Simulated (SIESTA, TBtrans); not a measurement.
**Transport through 13 atomic layers of GaAs(001), As-terminated, between Pt(100) leads (relaxed at zero bias, lead layers held)**

Aim: how much does the transmission of 13 atomic layers of GaAs(001), As-terminated, between Pt(100) leads (relaxed at zero bias, lead layers held) hang on the level of theory, and what does each level cost? The current runs along the third cell vector; the first and last atoms are layers of the leads.

Main program and level: SIESTA 5.4.2 and TBtrans 5.4.2; PBE, numerical atomic orbitals (DZP), PseudoDojo norm-conserving files converted to PSML; other levels are named step by step, in the first sound run; inputs show where later runs differ.

## Step 1: The structure

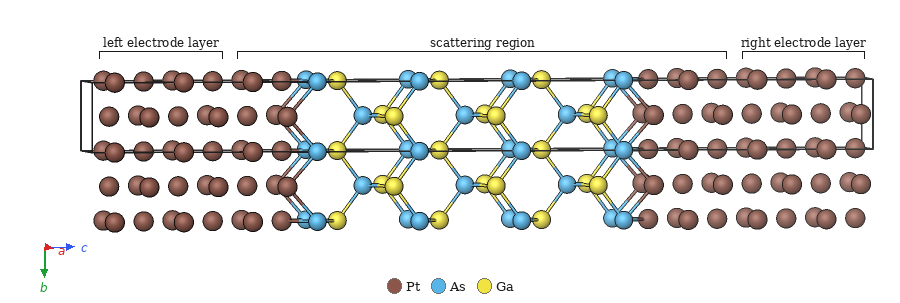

Start, viewed from the side, with the c axis across the page; platinum brown, arsenic blue, gallium yellow. 1×2×1 cells are drawn. Some periodic images of atoms are drawn too.

The cell holds 39 atoms: 26 Pt, 7 As and 6 Ga. Cell: a = 3.970 Å, b = 3.970 Å, c = 44.887 Å, α = 90.0°, β = 90.0°, γ = 90.0°. Regions: left electrode layer, 8 atoms (8 Pt); scattering region, 23 atoms (10 Pt, 7 As and 6 Ga); right electrode layer, 8 atoms (8 Pt). The structure's axis is c.

## Step 2: Relaxing the channel

The cell was put together by a script, and a conductance hangs on how the channel binds, so the channel relaxes first, in a cell of fixed length. The input lists the atoms that are held; the electrode layers are among them, since they must match the electrode run.

File RELAX.fdf:

```
SystemLabel RELAX
NumberOfAtoms 39
NumberOfSpecies 3
%block ChemicalSpeciesLabel
  1 78 Pt
  2 33 As
  3 31 Ga
%endblock ChemicalSpeciesLabel
LatticeConstant 1.0 Ang
%block LatticeVectors
  3.970000 0.000000 0.000000
  0.000000 3.970000 0.000000
  0.000000 0.000000 44.886653
%endblock LatticeVectors
AtomicCoordinatesFormat Ang
%block AtomicCoordinatesAndAtomicSpecies
  0.000000 0.000000 0.992500 1
  1.985000 1.985000 0.992500 1
  1.985000 0.000000 2.977500 1
  0.000000 1.985000 2.977500 1
  0.000000 0.000000 4.962500 1
  1.985000 1.985000 4.962500 1
  1.985000 0.000000 6.947500 1
  0.000000 1.985000 6.947500 1
  0.000000 0.000000 8.932500 1
  1.985000 1.985000 8.932500 1
  1.985000 0.000000 10.917500 1
  0.000000 1.985000 10.917500 1
  0.000000 0.000000 12.642804 2
  1.985000 0.000000 14.110808 3
  1.985000 1.985000 15.578812 2
  0.000000 1.985000 17.046816 3
  0.000000 0.000000 18.514819 2
  1.985000 0.000000 19.982823 3
  1.985000 1.985000 21.450827 2
  0.000000 1.985000 22.918830 3
  0.000000 0.000000 24.386834 2
  1.985000 0.000000 25.854838 3
  1.985000 1.985000 27.322842 2
  0.000000 1.985000 28.790845 3
  0.000000 0.000000 30.258849 2
  1.985000 0.000000 31.984153 1
  0.000000 1.985000 31.984153 1
  0.000000 0.000000 33.969153 1
  1.985000 1.985000 33.969153 1
  1.985000 0.000000 35.954153 1
  0.000000 1.985000 35.954153 1
  0.000000 0.000000 37.939153 1
  1.985000 1.985000 37.939153 1
  1.985000 0.000000 39.924153 1
  0.000000 1.985000 39.924153 1
  0.000000 0.000000 41.909153 1
  1.985000 1.985000 41.909153 1
  1.985000 0.000000 43.894153 1
  0.000000 1.985000 43.894153 1
%endblock AtomicCoordinatesAndAtomicSpecies
XC.Functional GGA
XC.Authors PBE
PAO.BasisSize DZP
PAO.EnergyShift 0.01 Ry
PAO.SplitNorm 0.15
Mesh.Cutoff 200 Ry
ElectronicTemperature 1200 K
Spin non-polarized
MaxSCFIterations 100
SCF.MustConverge false
SCF.DM.Tolerance 0.001
SCF.H.Tolerance 0.01 eV
SCF.Mixer.Method Pulay
SCF.Mixer.Weight 0.1
SCF.Mixer.History 8
WriteMullikenPop 1
%block kgrid.MonkhorstPack
  4 0 0 0.0
  0 4 0 0.0
  0 0 1 0.0
%endblock kgrid.MonkhorstPack
MD.TypeOfRun Broyden
MD.Steps 14
MD.MaxForceTol 0.1 eV/Ang
MD.MaxDispl 0.15 Ang
Geometry.Must.Converge false
WriteForces true
WriteMDXmol true
%block Geometry.Constraints
  atom [1 -- 8]
  atom [32 -- 39]
%endblock Geometry.Constraints
```

Launch:

```
> OMP_NUM_THREADS=1 mpirun -n 8 siesta RELAX.fdf > relax.out
```

What it wrote:

```text
[set-up: chosen lines alone; mixer, timer, moment and ruler lines and repeats of a warning are left out throughout]
                           *  WELCOME TO SIESTA  *
reinit: Reading from file RELAX.fdf
reinit: System Label: RELAX
Semicore shell(s) with  8 electrons included in the valence for Pt
Semicore shell(s) with 10 electrons included in the valence for As
Semicore shell(s) with 10 electrons included in the valence for Ga
%block PAO.Basis                 # Define Basis set
# WARNING: This information might be incomplete!
Pt                    5                    # Species label, number of l-shells
 n=5   0   1                         # n, l, Nzeta
   2.496
   1.000
 n=6   0   2                         # n, l, Nzeta
   6.393      4.658
   1.000      1.000
 n=5   1   1                         # n, l, Nzeta
   2.949
   1.000
 n=6   1   1                         # n, l, Nzeta
   6.393
   1.000
 n=5   2   2                         # n, l, Nzeta
   4.859      3.270
   1.000      1.000
As                    4                    # Species label, number of l-shells
 n=4   0   2                         # n, l, Nzeta
   4.878      3.442
   1.000      1.000
 n=4   1   2                         # n, l, Nzeta
   6.330      4.543
   1.000      1.000
 n=3   2   1                         # n, l, Nzeta
   2.547
   1.000
 n=4   2   1                         # n, l, Nzeta
   6.330
   1.000
Ga                    4                    # Species label, number of l-shells
 n=4   0   2                         # n, l, Nzeta
   5.761      4.135
   1.000      1.000
 n=4   1   2                         # n, l, Nzeta
   7.969      5.866
   1.000      1.000
 n=3   2   1                         # n, l, Nzeta
   3.094
   1.000
 n=4   2   1                         # n, l, Nzeta
   7.969
   1.000
%endblock PAO.Basis
siesta: System type = bulk
initatomlists: Number of atoms, orbitals, and projectors:     39   728  1066
redata: Spin configuration                          = none
redata: Mesh Cutoff                                 =   200.0000 Ry
redata: Max. number of SCF Iter                     =      100
Total number of electrons:   651.000000
siesta: k-grid: Number of k-points = 11
  [ 1 -- 8 ]
  [ 32 -- 39 ]
                        Begin Broyden opt. move =      0
Attempting to read DM from file... Failed...
InitMesh: MESH = 36 x 36 x 384 = 497664
InitMesh: Mesh cutoff (required, used) =   200.000   202.269 Ry
[...]
iscf     Eharris(eV)        E_KS(eV)     FreeEng(eV)     dDmax    Ef(eV) dHmax(eV)
   scf:    1  -105932.945904  -118676.299506  -118677.840129  1.007357 -0.004961567.808748
   scf:    2  3431131.739819  1008222.500999  1008222.194563 94.067130 -9.598053**********
   scf:    3  -123992.313846  -117796.301940  -117796.916480 94.389877 -1.337372361.682629
   scf:    4  -118015.075056  -122616.787813  -122617.977046  1.837837 -2.305000383.277015
   scf:    5  -123639.591391  -124839.850358  -124841.151795  0.491115 -1.780271107.586046
   scf:    6  -124969.210678  -124996.570202  -124998.017573  0.202594 -1.854127 41.376808
   scf:    7  -124994.496517  -125015.156780  -125016.609204  0.054411 -1.865465 21.306668
   scf:    8  -124494.944237  -124852.100139  -124853.541118  0.229870 -2.116938101.937976
   scf:    9  -120332.177828  -123772.088803  -123773.306842  0.402730 -1.744110288.291732
   scf:   10  -125361.586723  -124952.531716  -124953.975594  0.281609 -2.072474 72.850909
   scf:   11  -125019.232569  -125034.755544  -125036.256557  0.167873 -2.368615  8.750575
   scf:   12  -125033.210048  -125038.230230  -125039.746829  0.122422 -2.614197 11.927420
[... 119 or more further cycles, with the geometry moves between them ...]
   scf:    9  -125041.815153  -125041.299437  -125042.819109  0.004014 -2.674850  4.653425
   scf:   10  -125041.463346  -125041.671768  -125043.189819  0.007274 -2.677804  1.476938
   scf:   11  -125041.242131  -125041.509000  -125043.027418  0.003152 -2.676886  3.717239
   scf:   12  -125041.761160  -125041.700867  -125043.219232  0.004324 -2.681366  0.922745
   scf:   13  -125041.713537  -125041.714691  -125043.232250  0.001576 -2.682399  0.326984
   scf:   14  -125041.717216  -125041.717275  -125043.234851  0.000613 -2.682299  0.039025
   scf:   15  -125041.716956  -125041.717195  -125043.234786  0.000216 -2.682223  0.068558
   scf:   16  -125041.717289  -125041.717296  -125043.234874  0.000189 -2.682267  0.027942
   scf:   17  -125041.717215  -125041.717276  -125043.234851  0.000066 -2.682285  0.045214
   scf:   18  -125041.717306  -125041.717306  -125043.234888  0.000060 -2.682242  0.014452
   scf:   19  -125041.717338  -125041.717323  -125043.234887  0.000062 -2.682228  0.016754
   scf:   20  -125041.717328  -125041.717327  -125043.234892  0.000086 -2.682198  0.006119
SCF Convergence by DM+H criterion
max |DM_out - DM_in|         :     0.0000856885
max |H_out - H_in|      (eV) :     0.0061188495
SCF cycle converged after 20 iterations
[...]
siesta: E_KS(eV) =          -125041.7173
[...]
Max    0.055774    constrained
[...]
outcoor: Relaxed atomic coordinates (Ang):
[...]
siesta: Final energy (eV):
siesta:  Band Struct. =  -19691.786921
siesta:       Kinetic =   51135.608320
siesta:       Hartree =  216828.429868
siesta:         Edftu =       0.000000
siesta:       Eso     =       0.000000
siesta:    Ext. field =       0.000000
siesta:         Exch. =  -23325.068086
siesta:         Corr. =   -1431.215305
siesta:     Bulk bias =       0.000000
siesta:   Exch.-corr. =  -24756.283391
siesta:  Ion-electron = -487169.656518
siesta:       Ion-ion =  118920.184394
siesta:       Ekinion =       0.000000
siesta: D3 dispersion =       0.000000
siesta:         Total = -125041.717327
siesta:         Fermi =      -2.682198
[...]
WARNING: BASIS_ENTHALPY and BASIS_HARRIS_ENTHALPY files are deprecated. They will be removed in future releases.
[...]
Job completed
Job completed
```

Run time: 19 min. Hardware: 8 MPI ranks of Arm Neoverse N1, shared host; peak memory 1.9 GiB.

Relaxation path:

| step | energy less that of the first step (eV) |
| --- | --- |
| 1 | 0.0000 |
| 2 | -0.1520 |
| 3 | -0.3312 |
| 4 | -0.3379 |
| 5 | -0.3577 |
| 6 | -0.3599 |

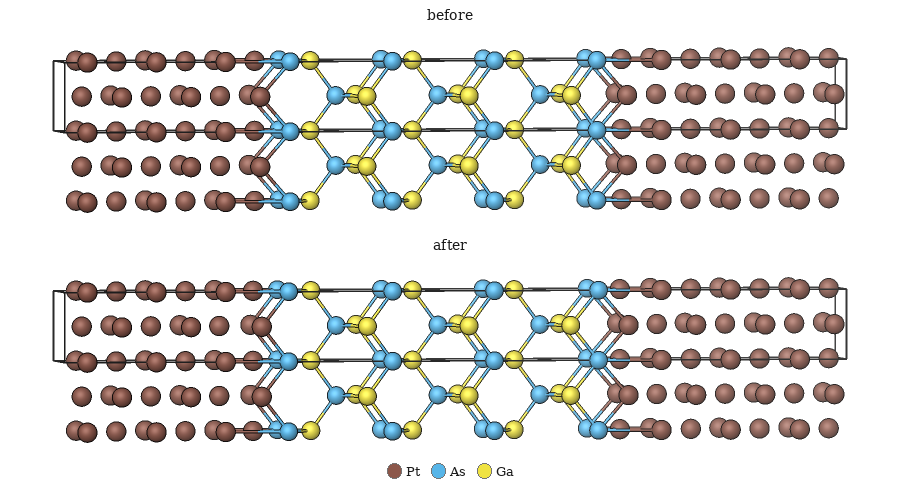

Before and after, at one scale.

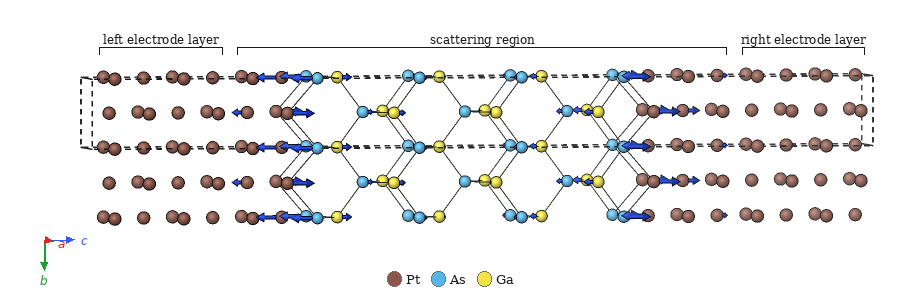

Displacements in the relaxation, exaggerated; the longest in the cell stands for 0.09 Å. 1×2×1 cells are drawn. Some periodic images of atoms are drawn too.

The atoms that moved most (Å):

| atom | dx | dy | dz | length |
| --- | --- | --- | --- | --- |
| As25 | 0.000 | 0.000 | 0.091 | 0.091 |
| Pt12 | 0.000 | 0.000 | 0.090 | 0.090 |
| As13 | 0.000 | 0.000 | -0.090 | 0.090 |
| Pt26 | 0.000 | 0.000 | -0.088 | 0.088 |
| Pt27 | 0.000 | 0.000 | 0.087 | 0.087 |
| Pt11 | 0.000 | 0.000 | -0.084 | 0.084 |
| Pt29 | 0.000 | 0.000 | 0.050 | 0.050 |
| Pt10 | 0.000 | 0.000 | -0.042 | 0.042 |

Final coordinates:

```cif
data_structure
_symmetry_space_group_name_H-M 'P 1'
_symmetry_Int_Tables_number 1
_cell_length_a 3.9700
_cell_length_b 3.9700
_cell_length_c 44.8867
_cell_angle_alpha 90.000
_cell_angle_beta 90.000
_cell_angle_gamma 90.000
_cell_volume 707.45
loop_
_atom_site_label
_atom_site_type_symbol
_atom_site_fract_x
_atom_site_fract_y
_atom_site_fract_z
_atom_site_occupancy
Pt1 Pt 0.00000 0.00000 0.02211 1
Pt2 Pt 0.50000 0.50000 0.02211 1
Pt3 Pt 0.50000 0.00000 0.06633 1
Pt4 Pt 0.00000 0.50000 0.06633 1
Pt5 Pt 0.00000 0.00000 0.11056 1
Pt6 Pt 0.50000 0.50000 0.11056 1
Pt7 Pt 0.50000 0.00000 0.15478 1
Pt8 Pt 0.00000 0.50000 0.15478 1
Pt9 Pt 0.00000 0.00000 0.19916 1
Pt10 Pt 0.50000 0.50000 0.19807 1
Pt11 Pt 0.50000 0.00000 0.24135 1
Pt12 Pt 0.00000 0.50000 0.24523 1
As13 As 0.00000 0.00000 0.27966 1
Ga14 Ga 0.50000 0.00000 0.31528 1
As15 As 0.50000 0.50000 0.34762 1
Ga16 Ga 0.00000 0.50000 0.38041 1
As17 As 0.00000 0.00000 0.41276 1
Ga18 Ga 0.50000 0.00000 0.44533 1
As19 As 0.50000 0.50000 0.47788 1
Ga20 Ga 0.00000 0.50000 0.51044 1
As21 As 0.00000 0.00000 0.54301 1
Ga22 Ga 0.50000 0.00000 0.57536 1
As23 As 0.50000 0.50000 0.60815 1
Ga24 Ga 0.00000 0.50000 0.64051 1
As25 As 0.00000 0.00000 0.67614 1
Pt26 Pt 0.50000 0.00000 0.71059 1
Pt27 Pt 0.00000 0.50000 0.71449 1
Pt28 Pt 0.00000 0.00000 0.75672 1
Pt29 Pt 0.50000 0.50000 0.75789 1
Pt30 Pt 0.50000 0.00000 0.80147 1
Pt31 Pt 0.00000 0.50000 0.80102 1
Pt32 Pt 0.00000 0.00000 0.84522 1
Pt33 Pt 0.50000 0.50000 0.84522 1
Pt34 Pt 0.50000 0.00000 0.88944 1
Pt35 Pt 0.00000 0.50000 0.88944 1
Pt36 Pt 0.00000 0.00000 0.93367 1
Pt37 Pt 0.50000 0.50000 0.93367 1
Pt38 Pt 0.50000 0.00000 0.97789 1
Pt39 Pt 0.00000 0.50000 0.97789 1
```

This step gave:

* free energy: -125043.2349 eV
* Fermi energy: -2.682 eV
* orbitals: 728
* largest force component on a free atom: 0.05577 eV/Å
* geometry steps: 7

The path lists 6 of the run's 7 geometries; the energy of the last one is missing from the table. From the first geometry to the last the energy changes by -0.365 eV.

## Step 3: One principal layer of the lead

This step: PBE, numerical atomic orbitals (DZP), PseudoDojo norm-conserving files converted to PSML; periodic bulk run (SIESTA 5.4.2).

System of this step: principal layer of the lead. The cell holds 8 atoms: 8 Pt. Its edges and angles: a = 3.970 Å, b = 3.970 Å, c = 7.940 Å, α = 90.0°, β = 90.0°, γ = 90.0°. The structure's axis is c.

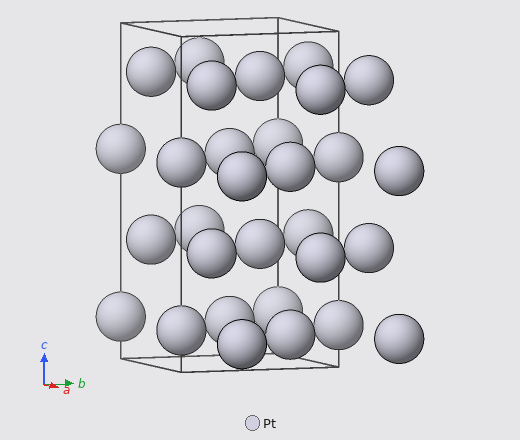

The cell of this step (platinum light grey). 2×1×1 cells are drawn. Some periodic images of atoms are drawn too.

The half-infinite leads enter through self-energies, which come from the Hamiltonian of one bulk principal layer. This run also gives the lead's Fermi level, to which the junction is matched.

File ELEC.fdf:

```
SystemLabel ELEC
NumberOfAtoms 8
NumberOfSpecies 3
%block ChemicalSpeciesLabel
  1 78 Pt
  2 33 As
  3 31 Ga
%endblock ChemicalSpeciesLabel
LatticeConstant 1.0 Ang
%block LatticeVectors
  3.970000 0.000000 0.000000
  0.000000 3.970000 0.000000
  0.000000 0.000000 7.940000
%endblock LatticeVectors
AtomicCoordinatesFormat Ang
%block AtomicCoordinatesAndAtomicSpecies
  0.000000 0.000000 0.992500 1
  1.985000 1.985000 0.992500 1
  1.985000 0.000000 2.977500 1
  0.000000 1.985000 2.977500 1
  0.000000 0.000000 4.962500 1
  1.985000 1.985000 4.962500 1
  1.985000 0.000000 6.947500 1
  0.000000 1.985000 6.947500 1
%endblock AtomicCoordinatesAndAtomicSpecies
XC.Functional GGA
XC.Authors PBE
PAO.BasisSize DZP
PAO.EnergyShift 0.01 Ry
PAO.SplitNorm 0.15
Mesh.Cutoff 300 Ry
ElectronicTemperature 300 K
Spin non-polarized
MaxSCFIterations 200
SCF.MustConverge true
SCF.DM.Tolerance 0.0001
SCF.H.Tolerance 0.001 eV
SCF.Mixer.Method Pulay
SCF.Mixer.Weight 0.05
SCF.Mixer.History 10
WriteMullikenPop 1
%block kgrid.MonkhorstPack
  8 0 0 0.0
  0 8 0 0.0
  0 0 12 0.0
%endblock kgrid.MonkhorstPack
Diag.ParallelOverK true
TS.HS.Save true
TS.DE.Save true
```

Launch:

```
> OMP_NUM_THREADS=1 mpirun -n 8 siesta ELEC.fdf > periodic.lead.out
```

What it wrote:

```text
[set-up: chosen lines alone; mixer, timer, moment and ruler lines and repeats of a warning are left out throughout]
                           *  WELCOME TO SIESTA  *
reinit: Reading from file ELEC.fdf
reinit: System Label: ELEC
Semicore shell(s) with  8 electrons included in the valence for Pt
Semicore shell(s) with 10 electrons included in the valence for As
Semicore shell(s) with 10 electrons included in the valence for Ga
%block PAO.Basis                 # Define Basis set
# WARNING: This information might be incomplete!
Pt                    5                    # Species label, number of l-shells
 n=5   0   1                         # n, l, Nzeta
   2.496
   1.000
 n=6   0   2                         # n, l, Nzeta
   6.393      4.658
   1.000      1.000
 n=5   1   1                         # n, l, Nzeta
   2.949
   1.000
 n=6   1   1                         # n, l, Nzeta
   6.393
   1.000
 n=5   2   2                         # n, l, Nzeta
   4.859      3.270
   1.000      1.000
As                    4                    # Species label, number of l-shells
 n=4   0   2                         # n, l, Nzeta
   4.878      3.442
   1.000      1.000
 n=4   1   2                         # n, l, Nzeta
   6.330      4.543
   1.000      1.000
 n=3   2   1                         # n, l, Nzeta
   2.547
   1.000
 n=4   2   1                         # n, l, Nzeta
   6.330
   1.000
Ga                    4                    # Species label, number of l-shells
 n=4   0   2                         # n, l, Nzeta
   5.761      4.135
   1.000      1.000
 n=4   1   2                         # n, l, Nzeta
   7.969      5.866
   1.000      1.000
 n=3   2   1                         # n, l, Nzeta
   3.094
   1.000
 n=4   2   1                         # n, l, Nzeta
   7.969
   1.000
%endblock PAO.Basis
siesta: System type = bulk
initatomlists: Number of atoms, orbitals, and projectors:      8   152   256
redata: Spin configuration                          = none
redata: Mesh Cutoff                                 =   300.0000 Ry
redata: Max. number of SCF Iter                     =      200
Total number of electrons:   144.000000
siesta: k-grid: Number of k-points = 424
Attempting to read DM from file... Failed...
InitMesh: MESH = 48 x 48 x 90 = 207360
InitMesh: Mesh cutoff (required, used) =   300.000   355.096 Ry
[...]
iscf     Eharris(eV)        E_KS(eV)     FreeEng(eV)     dDmax    Ef(eV) dHmax(eV)
   scf:    1   -28371.127373   -28402.120645   -28402.149347  1.024533  0.466691  9.488851
   scf:    2   -28409.007988   -28405.614736   -28405.644278  0.077536  0.211273  8.510720
   scf:    3   -28426.274392   -28419.865586   -28419.902505  0.588561 -2.044163  0.101860
   scf:    4   -28419.871325   -28419.872344   -28419.909075  0.014690 -1.982768  0.155258
   scf:    5   -28419.874592   -28419.873744   -28419.911260  0.011533 -2.054573  0.011317
   scf:    6   -28419.873745   -28419.873745   -28419.911264  0.000118 -2.055221  0.009503
   scf:    7   -28419.873738   -28419.873744   -28419.911273  0.000676 -2.060501  0.000355
mix: Pulay -- inversion failed, > SVD [rank/size] 3 / 6
   scf:    8   -28419.873744   -28419.873744   -28419.911273  0.000019 -2.060435  0.000077
SCF Convergence by DM+H criterion
max |DM_out - DM_in|         :     0.0000192685
max |H_out - H_in|      (eV) :     0.0000774600
SCF cycle converged after 8 iterations
[...]
siesta: E_KS(eV) =           -28419.8737
[...]
Max    0.005025    constrained
[...]
siesta: Final energy (eV):
siesta:  Band Struct. =   -4672.665857
siesta:       Kinetic =    8100.713363
siesta:       Hartree =    4254.473955
siesta:         Edftu =       0.000000
siesta:       Eso     =       0.000000
siesta:    Ext. field =       0.000000
siesta:         Exch. =   -4855.865259
siesta:         Corr. =    -313.940213
siesta:     Bulk bias =       0.000000
siesta:   Exch.-corr. =   -5169.805471
siesta:  Ion-electron =  -17576.542011
siesta:       Ion-ion =  -18028.713579
siesta:       Ekinion =       0.000000
siesta: D3 dispersion =       0.000000
siesta:         Total =  -28419.873744
siesta:         Fermi =      -2.060435
[...]
WARNING: BASIS_ENTHALPY and BASIS_HARRIS_ENTHALPY files are deprecated. They will be removed in future releases.
[...]
Mulliken Atomic Populations:
Atom #   charge [q] valence [e]  Species
     1     0.000000   18.000000  Pt
     2    -0.000000   18.000000  Pt
     3     0.000000   18.000000  Pt
     4    -0.000000   18.000000  Pt
     5     0.000000   18.000000  Pt
     6    -0.000000   18.000000  Pt
     7     0.000000   18.000000  Pt
     8    -0.000000   18.000000  Pt
--------------------
 Total     0.000000
[...]
Job completed
Job completed
```

It took 24 s on 8 MPI ranks; peak memory 1.6 GiB.

Numbers from this step:

* free energy: -28419.9113 eV
* Fermi energy: -2.060 eV
* orbitals: 152
* largest coupling past the next principal layer: 0 eV

SIESTA lists orbital radii in bohr. The longest on the lead's atoms, 6.39 bohr, is 3.38 Å, so two such orbitals overlap up to 6.77 Å; the nearest atoms of layers two apart are 10.12 Å apart. The projectors of the pseudopotentials let the Hamiltonian reach a little farther than the overlap.

A principal layer may touch only the next one. The stored Hamiltonian has no element past the next layer.

(Continued in part 2 of 3.)

[Logs are printed without paths, hosts, clocks, repeated set-up lines and the standing remarks that a program may print on its own settings, such as how far it seeks lower states.]

[Hosts, paths, dates, database ids (printed as entryN), source tags and the programs' standing remarks are cut or masked in the printed files.]

[The hand estimate by Mott's formula is printed only where it lies within 25 % of the full integral.]
